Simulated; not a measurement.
# States layer by layer in Si/Co(0001)

The density of states of Si/Co(0001), projected onto the atoms of each layer (PBE, 6 × 6 k-points in the plane). Symbols along the top name the layers, the dashed line is the Fermi level. The brightest or darkest 1 % of values share one colour.

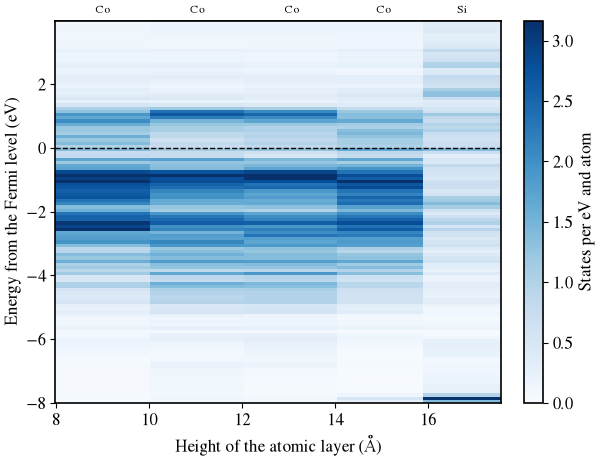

Within 1 eV of the Fermi level the Co layer at 9.0 Å has the most states, 1.64 per eV and atom, and the Si layer at 16.7 Å (one atom a cell, where full layers have four) the fewest, 0.72. There is one Si atom to 21.8 Å² of surface. Si sits on the upper face alone, in fcc hollows; whether it would rather sit elsewhere isn't told here. The lower face is bare.

Values given without a source come from calculations.

Run time: 6.9 min on 4 threads of Arm Neoverse V1, shared host (relaxation of atoms and DOS, PBE, spin-polarised, Co16Si, 17 atoms, k-mesh 6×6×1, cutoff 420 eV).
